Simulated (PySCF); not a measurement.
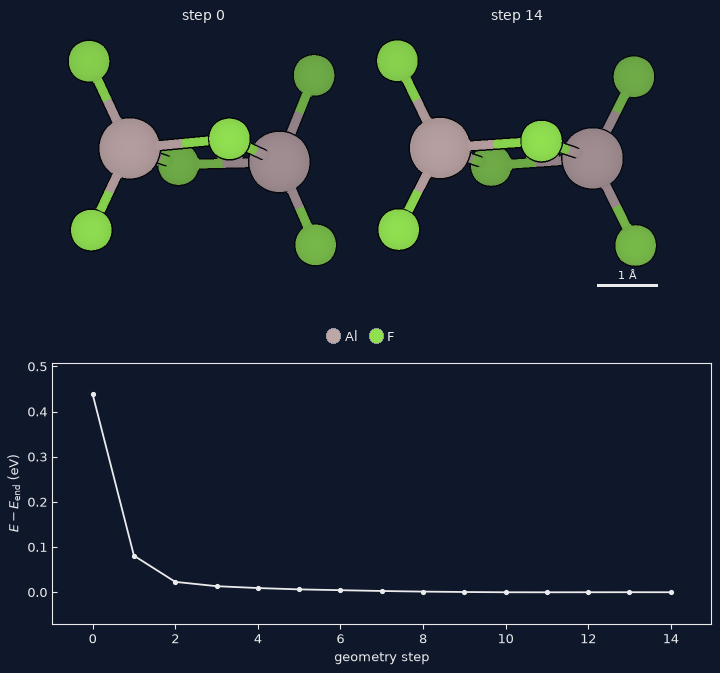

First and last geometry of a relaxation of Al2F6, with the history of the run. Style: ball-and-stick. Shown at a tilt.

The start comes from GFN2-xTB. Its atoms were then displaced at random by about 0.03 Å.

These are results of PBE0-D3(BJ)/def2-SVP geometry optimisation, gas phase in PySCF, not measurements. 

> Read the history and describe the run.

It converged. The largest moves after the best rigid fit, 0.12 Å, are those of F atoms. By element the largest moves are F 0.12 Å, Al 0.08 Å. Among the contacts that change: Al–F 1.534 → 1.644 Å, Al–F 1.725 → 1.815 Å, Al–F 1.689 → 1.643 Å, Al–F 1.845 → 1.814 Å. Bond angles that change, for instance: F–Al–F 103.3° → 110.6°, Al–F–Al 94.1° → 99.7°, F–Al–F 129.7° → 124.5°. After 14 geometry steps the energy has fallen by 0.438 eV.

Timing: the PBE0-D3(BJ)/def2-SVP geometry optimisation behind this (8 atoms in its input) needed 1.7 min on one thread of Intel Xeon Platinum 8259CL, with a peak memory of 0.48 GiB. The host was shared with other jobs.
